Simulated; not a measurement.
# CH4F2GeS: energies of removing a hydrogen, by script

Wanted for CH4F2GeS: energies of removing a hydrogen. SMILES: C[S][GeH]([F])[F].

Program: the Python package of the program. Level of theory: CAM-B3LYP/cc-pVDZ. These are calculated values, not measurements.

### 1 The system

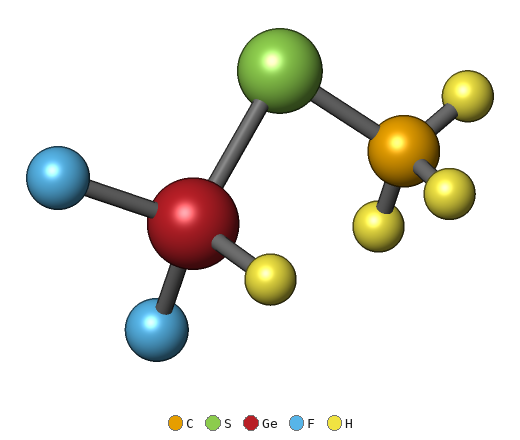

The structure that the script starts from, seen from a chosen angle (carbon amber, sulfur green, germanium red, fluorine blue, hydrogen yellow).

ch4f2ges.xyz, read by the script:

```xyz
9

C    -1.39310   -0.39820   -0.36760
S     0.08510   -1.30440   -0.63510
Ge    1.33880    0.23110    0.33380
F     1.37690    1.73890   -0.56890
F     3.03170   -0.35280    0.38370
H    -1.61530   -0.17680    0.70380
H    -2.26820   -0.92290   -0.79380
H    -1.33750    0.64190   -0.90670
H     0.87010    0.49690    1.83370
```

### 2 The script

bde.py reads:

```python
"""X-H bond energies of CH4F2GeS without relaxation."""

import dft as az


def energy(molecule, charge=0, unpaired=0):
    calc = (
        molecule.calculation()
        .basis(gaussian="cc-pVDZ")
        .functional("CAM-B3LYP")
        .scf(lower_state_search="light")
    )
    if charge:
        calc = calc.charge(charge)
    if unpaired:
        calc = calc.spin("collinear", total=unpaired)
    return calc.run(threads=1, backend="cpu").report["free_energy_ev"]

def without(molecule, index):
    rest = az.Crystal.molecule()
    for i, site in enumerate(molecule.cartesian_sites):
        if i != index:
            rest = rest.atom(site.symbol, site.position_ang)
    return rest

system = az.Crystal.molecule_from_extxyz("ch4f2ges.xyz")

whole = energy(system, 0)
hydrogen = energy(az.Crystal.molecule().atom("H", (0, 0, 0)), 0, 1)
print(f"E(molecule) = {whole:.5f} eV, E(H) = {hydrogen:.5f} eV")
for index in [7, 8]:
    radical = energy(without(system, index), 0, 1)
    print(f"H{index}: homolysis {(radical + hydrogen - whole):.3f} eV")
    anion = energy(without(system, index), -1)
    print(f"H{index}: loss of a proton {(anion - whole):.3f} eV")
```

### 3 What the engine is handed

The engine receives this input (first run):

```yaml
crystal:
  periodic: [false, false, false]
  atoms:
    - { symbol: C, position_ang: [-1.3931, -0.3982, -0.3676] }
    - { symbol: S, position_ang: [0.0851, -1.3044, -0.6351] }
    - { symbol: Ge, position_ang: [1.3388, 0.2311, 0.3338] }
    - { symbol: F, position_ang: [1.3769, 1.7389, -0.5689] }
    - { symbol: F, position_ang: [3.0317, -0.3528, 0.3837] }
    - { symbol: H, position_ang: [-1.6153, -0.1768, 0.7038] }
    - { symbol: H, position_ang: [-2.2682, -0.9229, -0.7938] }
    - { symbol: H, position_ang: [-1.3375, 0.6419, -0.9067] }
    - { symbol: H, position_ang: [0.8701, 0.4969, 1.8337] }
basis:
  gaussian:
    orbitals: cc-pVDZ
hamiltonian:
  xc: cam_b3lyp
scf:
  lower_state_search: light
```

### 4 Launch

On the command line:

```bash
python bde.py
```

The program printed:

```text
E(molecule) = -73892.67860 eV, E(H) = -13.54839 eV
H7: homolysis 4.445 eV
H7: loss of a proton 17.468 eV
H8: homolysis 3.588 eV
H8: loss of a proton 15.210 eV
```

Wall time 46 s (1 thread of Arm Neoverse V1, shared host); peak memory 0.47 GiB.

### 5 Inputs of later runs

The engine's inputs for some of the other runs:

Run 2, against run 1:

```diff
@@ -4,9 +4 @@
-    - { symbol: C, position_ang: [-1.3931, -0.3982, -0.3676] }
-    - { symbol: S, position_ang: [0.0851, -1.3044, -0.6351] }
-    - { symbol: Ge, position_ang: [1.3388, 0.2311, 0.3338] }
-    - { symbol: F, position_ang: [1.3769, 1.7389, -0.5689] }
-    - { symbol: F, position_ang: [3.0317, -0.3528, 0.3837] }
-    - { symbol: H, position_ang: [-1.6153, -0.1768, 0.7038] }
-    - { symbol: H, position_ang: [-2.2682, -0.9229, -0.7938] }
-    - { symbol: H, position_ang: [-1.3375, 0.6419, -0.9067] }
-    - { symbol: H, position_ang: [0.8701, 0.4969, 1.8337] }
+    - { symbol: H, position_ang: [0.0, 0.0, 0.0] }
@@ -17,0 +10,3 @@
+magnetization:
+  spin_polarized: true
+  initial_magnetization: 1.0
```

Run 5, against run 1:

```diff
@@ -12 +11,0 @@
-    - { symbol: H, position_ang: [0.8701, 0.4969, 1.8337] }
@@ -17,0 +17,3 @@
+magnetization:
+  spin_polarized: true
+  initial_magnetization: 1.0
```

Run 6, against run 1:

```diff
@@ -12 +11,0 @@
-    - { symbol: H, position_ang: [0.8701, 0.4969, 1.8337] }
@@ -17,0 +17 @@
+total_charge: -1.0
```

### 6 What the script built

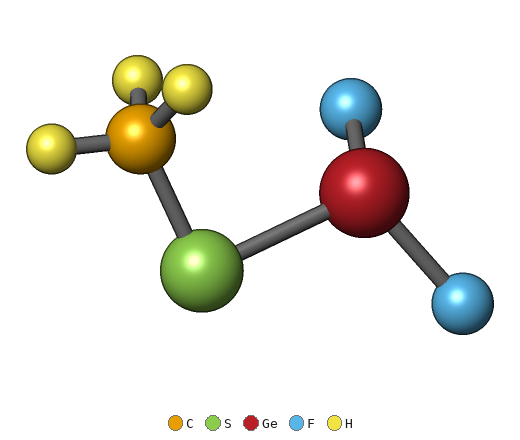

The system of run 6 as the script built it (8 atoms; carbon amber, sulfur green, germanium red, fluorine blue, hydrogen yellow).

### 7 Run by run

From the records of these 6 runs:

```csv
run,system,unpaired or total moment,energy (eV),<S²>,SCF cycles,CPU time (s)
1,CH4F2GeS,not set,-73892.6786,0.00,18,6.7
2,H,1,-13.5484,0.75,8,0.08
3,CH3F2GeS,1,-73874.6850,0.75,21,12
4,"CH3F2GeS, charge -1",not set,-73875.2104,0.00,24,7.4
5,CH3F2GeS,1,-73875.5427,0.76,24,13
6,"CH3F2GeS, charge -1",not set,-73877.4690,0.00,19,6.5
```

Totals carry meaning only in balanced differences at one level of theory.

### 8 What came out

| quantity | value |
| --- | --- |
| weakest bond to hydrogen among those tried (homolysis) | H8 (counted from 0), 3.588 eV |
| easiest loss of a proton among those tried | H8, 15.210 eV |
| runs compared | 6 |

Atoms are numbered as in the script, from 0. The fragments aren't relaxed and zero-point energy is left out, so these aren't bond dissociation enthalpies. Losing a bare proton in the gas phase costs far more than homolysis, as charges must be parted. All 6 runs converged, in 8 to 24 cycles. Notes:
- The geometry is a force-field or estimated start, not a minimum of this method, and the basis set is short of its limit. All parts are taken at fixed geometry, without zero-point energy.
- Anions want diffuse functions, which this basis lacks.
